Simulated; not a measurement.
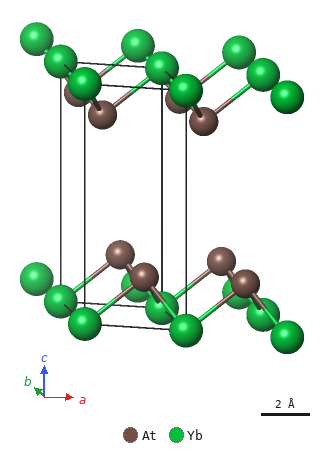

Starting structure of crystalline YbAt2 (built on the YbI2-type type). The picture is a ball-and-stick view of the cell of the calculation, repeated 2 × 2 × 1 with one cell outlined, seen slightly off an axis.

Case: volume × 0.980.

Method: DFT PBEsol, scalar-relativistic, plane waves, PAW.

Input
```yaml
crystal:
  lattice:
    - [4.4166963211, 1.0e-10, 0.0]
    - [-2.2083481606, 3.8249712148, 0.0]
    - [0.0, 0.0, 10.2720145041]
  atoms:
    - { symbol: At, position: [0.3333333333, 0.6666666667, 0.8179077256] }
    - { symbol: At, position: [0.6666666667, 0.3333333333, 0.1820922744] }
    - { symbol: Yb, position: [0.0, 0.0, 0.0] }
basis:
  ecutwfc: 600
  ecutrho_ratio: 5
kpoints:
  mp_grid: { grid: [8, 8, 4] }
hamiltonian:
  xc: pbesol
scf:
  occupations: { method: gaussian, width: 0.05 }
output:
  forces: true
  stress: true
  eigenvalues: true
relax:
  f_tol: 0.01
  max_steps: 40
  cell: { stress_tol: 0.1, fix: [volume] }
```

Command:
```bash
dft run input.yaml --threads 4 --pin off --max-ram 4096MiB --backend cpu --events-out ev --progress --plain --runs-dir out
```

**What does the optimiser find from here?**

After 3 accepted moves (4 points after the start) the energy has fallen by 3.9 meV per cell of the calculation. The largest force component goes from 0.098 to 0.0056 eV/Å. Pressure: 0.34 GPa at the start and 0.01 GPa at the end. At 1 point the geometry stayed and the basis and grid were re-selected for the new cell (energy shift of 0.1 meV per cell of the calculation at most each time). The largest moves relative to the cell, 0.035 Å, are those of At1 and At2. At2 goes along +c. Yb stays in place. The drawn cell changes at constant volume: a = b 4.417 → 4.445 Å (+0.6 %), c 10.272 → 10.141 Å (−1.3 %). Near-neighbour distances that change, for instance: At1–Yb3 3.162 → 3.182 Å. The space group stays P-3m1 (No. 164). Cost: 86 s on 4 threads of Arm Neoverse N1 (shared host), peak memory 0.91 GiB.

The structure at the end:

```
At Yb
1.0
     4.44521    0.00000    0.00000
    -2.22260    3.84966    0.00000
     0.00000    0.00000   10.14067
At Yb
2 1
Cartesian
  0.0000 2.5664 8.2591
  2.2226 1.2832 1.8816
  0.0000 0.0000 10.1407
```

The end point in the same view:

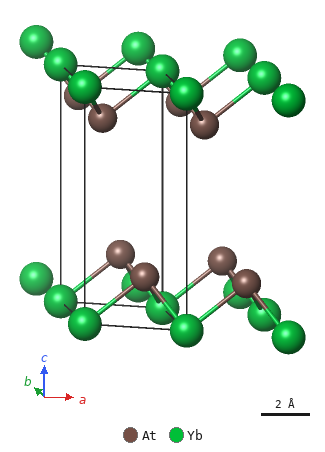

Limits of the set-up: the cutoff lies below the recommended one; 4f states are treated without a Hubbard U.
